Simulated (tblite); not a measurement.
C3H11BrO3Si2: geometry relaxation

System: C3H11BrO3Si2.
Method: GFN2-xTB geometry optimisation, gas phase (tblite 0.8.0).

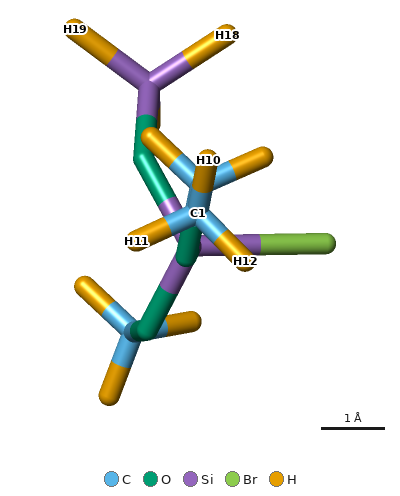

**Figure 1.** The starting structure (stick view, seen at an oblique angle; atoms are numbered from 1 in the order of the input).

## The input
```
{"job": {"xc": "GFN2-xTB", "basis": "xTB", "kind": "relax"}, "charge": 0, "multiplicity": 1}
C      3.523500    -0.613300     0.230300
C      2.196400    -0.105400    -0.352800
O      1.154600    -0.852400     0.258800
Si    -0.419400    -0.573800    -0.246200
Br    -0.701300    -1.630400    -2.162600
O     -1.457500    -1.242900     0.875800
C     -2.843900    -1.000600     0.783900
O     -0.674700     1.037400    -0.411200
Si    -1.537200     2.098300    -1.325300
H      4.356500    -0.067600    -0.194400
H      3.529000    -0.489500     1.317500
H      3.638200    -1.682100     0.029900
H      2.090500     0.959900    -0.108200
H      2.213800    -0.249700    -1.433800
H     -3.082000     0.054500     0.997300
H     -3.345300    -1.609700     1.562600
H     -3.248000    -1.293900    -0.184000
H     -1.038700     2.084000    -2.719500
H     -1.389600     3.467300    -0.757800
H     -2.969900     1.720800    -1.297100
```

The first line tells a small driver script what to run in tblite; the rest is the geometry in Å.

Machine: 1 CPU thread, shared host.

Launched with:
```bash
OMP_NUM_THREADS=1 python <driver script> task.json out
```

## The program's output
```
step      E/eV     max force
  0    -871.31573    2.240
  1    -871.47137    0.918
  2    -871.52227    0.677
  3    -871.54804    0.586
  4    -871.57414    0.320
  5    -871.58420    0.295
  6    -871.60324    0.360
  7    -871.61522    0.329
  8    -871.62411    0.174
  9    -871.62858    0.151
 10    -871.63230    0.184
 11    -871.63559    0.182
 12    -871.63905    0.143
 13    -871.64179    0.103
 14    -871.64359    0.114
 15    -871.64492    0.124
 16    -871.64627    0.087
 17    -871.64769    0.100
 18    -871.64903    0.084
 19    -871.65010    0.084
 20    -871.65101    0.072
 21    -871.65198    0.077
 22    -871.65308    0.090
 23    -871.65433    0.122
 24    -871.65565    0.111
 25    -871.65698    0.094
 26    -871.65852    0.095
 27    -871.66055    0.151
 28    -871.66323    0.182
 29    -871.66627    0.155
 30    -871.66885    0.110
 31    -871.67071    0.098
 32    -871.67248    0.124
 33    -871.67440    0.123
 34    -871.67605    0.106
 35    -871.67731    0.089
 36    -871.67833    0.077
 37    -871.67921    0.093
 38    -871.67997    0.071
 39    -871.68059    0.056
 40    -871.68108    0.046
 41    -871.68149    0.052
 42    -871.68184    0.046
 43    -871.68214    0.041
 44    -871.68240    0.038
 45    -871.68240    0.038
 46    -871.68249    0.033
 47    -871.68269    0.023
 48    -871.68274    0.020
 49    -871.68290    0.026
 50    -871.68299    0.032
 51    -871.68312    0.030
 52    -871.68326    0.028
 53    -871.68343    0.028
 54    -871.68361    0.035
 55    -871.68381    0.043
 56    -871.68404    0.039
 57    -871.68432    0.038
 58    -871.68462    0.039
 59    -871.68490    0.033
 60    -871.68514    0.031
 61    -871.68539    0.037
 62    -871.68568    0.046
 63    -871.68598    0.042
 64    -871.68625    0.042
 65    -871.68648    0.042
 66    -871.68673    0.034
 67    -871.68701    0.043
 68    -871.68727    0.039
 69    -871.68744    0.027
 70    -871.68755    0.025
 71    -871.68765    0.025
 72    -871.68776    0.027
 73    -871.68787    0.029
 74    -871.68798    0.023
 75    -871.68808    0.021
 76    -871.68817    0.023
 77    -871.68826    0.025
 78    -871.68835    0.026
 79    -871.68845    0.019
 80    -871.68852    0.018
 81    -871.68859    0.019
 82    -871.68865    0.017
 83    -871.68872    0.017
 84    -871.68878    0.016
 85    -871.68885    0.016
 86    -871.68890    0.016
 87    -871.68898    0.019
 88    -871.68907    0.022
 89    -871.68919    0.021
 90    -871.68930    0.022
 91    -871.68940    0.022
 92    -871.68949    0.020
 93    -871.68959    0.024
 94    -871.68970    0.026
 95    -871.68981    0.032
 96    -871.68997    0.037
 97    -871.69012    0.038
 98    -871.69026    0.025
 99    -871.69035    0.018
100    -871.69043    0.024
101    -871.69051    0.025
102    -871.69059    0.022
103    -871.69066    0.014
104    -871.69070    0.013
105    -871.69074    0.016
106    -871.69079    0.019
107    -871.69087    0.021
108    -871.69093    0.017
109    -871.69098    0.013
110    -871.69101    0.014
111    -871.69105    0.013
112    -871.69109    0.011
113    -871.69112    0.014
114    -871.69114    0.012
115    -871.69117    0.010
116    -871.69120    0.012
117    -871.69124    0.013
118    -871.69127    0.015
119    -871.69131    0.014
120    -871.69133    0.009
121    -871.69136    0.008
122    -871.69137    0.006
123    -871.69138    0.007
124    -871.69139    0.006
125    -871.69140    0.006
126    -871.69141    0.006
127    -871.69142    0.007
128    -871.69143    0.008
129    -871.69145    0.010
130    -871.69148    0.011
131    -871.69152    0.013
132    -871.69155    0.011
133    -871.69158    0.011
134    -871.69161    0.011
135    -871.69165    0.013
136    -871.69171    0.015
137    -871.69178    0.017
138    -871.69184    0.019
139    -871.69193    0.021
140    -871.69203    0.019
141    -871.69213    0.019
142    -871.69220    0.022
143    -871.69224    0.026
144    -871.69229    0.013
145    -871.69234    0.011
146    -871.69240    0.014
147    -871.69247    0.014
148    -871.69253    0.019
149    -871.69257    0.017
150    -871.69262    0.009
151    -871.69265    0.008
152    -871.69267    0.009
153    -871.69268    0.009
154    -871.69269    0.008
155    -871.69271    0.007
156    -871.69273    0.010
157    -871.69275    0.011
158    -871.69277    0.010
159    -871.69279    0.009
160    -871.69281    0.011
161    -871.69284    0.014
162    -871.69288    0.019
163    -871.69293    0.020
164    -871.69299    0.016
165    -871.69305    0.013
166    -871.69309    0.014
167    -871.69311    0.011
168    -871.69313    0.007
169    -871.69313    0.005
170    -871.69314    0.005
171    -871.69314    0.005
172    -871.69315    0.003
```

## Trajectory as extended XYZ (Å, eV, eV/Å), 5 of the 12 frames kept, from step=0 to step=172
```
20
Properties=species:S:1:pos:R:3:forces:R:3 step=0 energy=-871.31573
C     3.5235   -0.6133    0.2303   -0.3060  -0.2050   0.2270
C     2.1964   -0.1054   -0.3528    0.6760  -0.3880   0.8210
O     1.1546   -0.8524    0.2588   -1.8970   0.7280  -0.9430
Si   -0.4194   -0.5738   -0.2462    0.7290  -0.4170   1.5780
Br   -0.7013   -1.6304   -2.1626   -0.0080   0.3230   0.2830
O    -1.4575   -1.2429    0.8758    0.7370   0.8490  -1.2820
C    -2.8439   -1.0006    0.7839   -0.1670  -0.1720   0.7950
O    -0.6747    1.0374   -0.4112   -0.1470  -0.5980  -0.3680
Si   -1.5372    2.0983   -1.3253   -0.2870   0.5410  -0.2510
H     4.3565   -0.0676   -0.1944    0.0410   0.0380  -0.0800
H     3.5290   -0.4895    1.3175   -0.0460   0.0610  -0.2300
H     3.6382   -1.6821    0.0299   -0.0270   0.2280  -0.0770
H     2.0905    0.9599   -0.1082   -0.1710  -0.1410  -0.1830
H     2.2138   -0.2497   -1.4338   -0.2290   0.0410  -0.0860
H    -3.0820    0.0545    0.9973    0.1780  -0.2560  -0.2380
H    -3.3453   -1.6097    1.5626    0.3620   0.1860  -0.3360
H    -3.2480   -1.2939   -0.1840    0.0670   0.0730  -0.1060
H    -1.0387    2.0840   -2.7195   -0.0120  -0.1570   0.3810
H    -1.3896    3.4673   -0.7578    0.1670  -0.6630   0.0460
H    -2.9699    1.7208   -1.2971    0.3380  -0.0690   0.0490
20
Properties=species:S:1:pos:R:3:forces:R:3 step=46 energy=-871.68249
C     3.4301   -0.7007    0.3339   -0.0010  -0.0060   0.0040
C     2.2224   -0.0980   -0.3608    0.0140  -0.0040  -0.0020
O     1.0509   -0.6253    0.2072    0.0080   0.0050  -0.0160
Si   -0.4348   -0.4590   -0.3497    0.0060   0.0010   0.0020
Br   -0.6759   -1.5594   -2.2308   -0.0010   0.0130   0.0070
O    -1.3266   -1.1285    0.7995   -0.0030   0.0140  -0.0010
C    -2.7204   -1.1215    0.8792   -0.0050  -0.0060   0.0070
O    -0.8157    1.0663   -0.6911   -0.0050   0.0080   0.0300
Si   -1.6314    2.2583   -1.4449    0.0000  -0.0060  -0.0010
H     4.3419   -0.2578   -0.0571   -0.0160  -0.0030  -0.0030
H     3.3692   -0.5161    1.4032    0.0090   0.0040  -0.0020
H     3.4534   -1.7744    0.1671    0.0050  -0.0020   0.0110
H     2.2086    0.9921   -0.2450   -0.0050  -0.0110  -0.0060
H     2.2473   -0.3251   -1.4337   -0.0040  -0.0030   0.0040
H    -3.0930   -0.0986    0.9741    0.0020  -0.0050  -0.0330
H    -3.0022   -1.6935    1.7621    0.0020  -0.0090   0.0110
H    -3.1649   -1.5823   -0.0070    0.0070   0.0070   0.0000
H    -1.1216    2.3019   -2.8119   -0.0050   0.0080  -0.0060
H    -1.2914    3.4243   -0.6373    0.0000  -0.0060  -0.0010
H    -3.0512    1.9078   -1.3937   -0.0060   0.0010  -0.0040
20
Properties=species:S:1:pos:R:3:forces:R:3 step=93 energy=-871.68959
C     3.4332   -0.7051    0.3442    0.0190  -0.0090   0.0110
C     2.2328   -0.1422   -0.3928    0.0100  -0.0020   0.0010
O     1.0567   -0.5993    0.2230   -0.0040  -0.0040   0.0080
Si   -0.4301   -0.4011   -0.3171   -0.0080  -0.0110  -0.0140
Br   -0.6850   -1.4307   -2.2366   -0.0040  -0.0180   0.0060
O    -1.3220   -1.0925    0.8188   -0.0070  -0.0070  -0.0070
C    -2.7171   -1.1521    0.8447    0.0000   0.0010  -0.0050
O    -0.8063    1.1365   -0.6056   -0.0050   0.0060   0.0020
Si   -1.6463    2.2828   -1.4049   -0.0060   0.0160   0.0050
H     4.3499   -0.3376   -0.1073    0.0040   0.0090  -0.0100
H     3.4009   -0.4050    1.3879    0.0020  -0.0010   0.0080
H     3.4203   -1.7904    0.2927    0.0020  -0.0090   0.0130
H     2.2388    0.9535   -0.3713    0.0010   0.0030  -0.0110
H     2.2461   -0.4638   -1.4414   -0.0040   0.0070  -0.0070
H    -3.1468   -0.1485    0.7863    0.0060  -0.0220   0.0010
H    -3.0095   -1.6221    1.7835    0.0040   0.0120  -0.0200
H    -3.0922   -1.7474    0.0070    0.0020   0.0130   0.0190
H    -1.1293    2.3134   -2.7706   -0.0080  -0.0010   0.0110
H    -1.3428    3.4695   -0.6159   -0.0010   0.0110   0.0000
H    -3.0566    1.8928   -1.3615   -0.0030   0.0050  -0.0100
20
Properties=species:S:1:pos:R:3:forces:R:3 step=125 energy=-871.69140
C     3.4338   -0.7008    0.3613    0.0000  -0.0010   0.0010
C     2.2435   -0.1645   -0.4131   -0.0020  -0.0010   0.0000
O     1.0574   -0.5674    0.2215    0.0010  -0.0020  -0.0030
Si   -0.4288   -0.4006   -0.3315    0.0010  -0.0010  -0.0030
Br   -0.6576   -1.4591   -2.2383    0.0020   0.0030   0.0000
O    -1.3151   -1.0959    0.8067    0.0030  -0.0040  -0.0010
C    -2.7094   -1.1623    0.8314   -0.0010  -0.0010   0.0010
O    -0.8368    1.1262   -0.6325    0.0030   0.0020   0.0010
Si   -1.6673    2.3119   -1.3805    0.0020   0.0000  -0.0010
H     4.3558   -0.3858   -0.1191   -0.0010  -0.0010   0.0030
H     3.4126   -0.3268    1.3814    0.0010   0.0010  -0.0040
H     3.3966   -1.7867    0.3882    0.0030   0.0030   0.0020
H     2.2672    0.9307   -0.4561   -0.0040  -0.0040  -0.0020
H     2.2560   -0.5459   -1.4419    0.0000   0.0000   0.0040
H    -3.1463   -0.1670    0.7205    0.0010   0.0030   0.0020
H    -3.0027   -1.5857    1.7909   -0.0010   0.0000   0.0050
H    -3.0769   -1.8017    0.0243   -0.0040   0.0010  -0.0040
H    -1.1542    2.3829   -2.7455    0.0000   0.0030  -0.0020
H    -1.3509    3.4711   -0.5554   -0.0030   0.0020   0.0000
H    -3.0821    1.9380   -1.3488   -0.0030  -0.0020   0.0020
20
Properties=species:S:1:pos:R:3:forces:R:3 step=172 energy=-871.69315
C     3.4363   -0.6659    0.4015    0.0000   0.0000   0.0000
C     2.2612   -0.2405   -0.4600    0.0000   0.0000   0.0000
O     1.0633   -0.5944    0.1817   -0.0010  -0.0010  -0.0020
Si   -0.4182   -0.4207   -0.3813   -0.0010  -0.0010   0.0020
Br   -0.6135   -1.4121   -2.3273    0.0000   0.0000   0.0030
O    -1.3095   -1.1604    0.7248   -0.0010   0.0000   0.0020
C    -2.7015   -1.1222    0.8207    0.0010   0.0010  -0.0020
O    -0.8373    1.1125   -0.6312    0.0020  -0.0010  -0.0010
Si   -1.7032    2.3022   -1.3316    0.0020  -0.0010   0.0010
H     4.3672   -0.3869   -0.0836    0.0000   0.0000  -0.0030
H     3.3782   -0.1830    1.3733    0.0010   0.0010   0.0000
H     3.4170   -1.7426    0.5469   -0.0010  -0.0010   0.0020
H     2.2711    0.8435   -0.6233    0.0000   0.0010   0.0010
H     2.3070   -0.7328   -1.4396    0.0000   0.0010   0.0000
H    -3.0656   -0.0941    0.7575   -0.0020   0.0020   0.0000
H    -2.9786   -1.5497    1.7835    0.0010  -0.0010  -0.0010
H    -3.1558   -1.7088    0.0178    0.0000   0.0000  -0.0010
H    -1.1773    2.4573   -2.6845    0.0000   0.0020  -0.0020
H    -1.4414    3.4311   -0.4475   -0.0010   0.0000   0.0030
H    -3.1044    1.8782   -1.3346   -0.0010  -0.0020  -0.0010
```

## Summary

- outcome: converged
- total energy: −871.6931 eV
- wall time: 1.5 s
- peak memory: 0.22 GiB

Hardware used: one thread of Arm Neoverse V2. The machine was shared with other jobs.
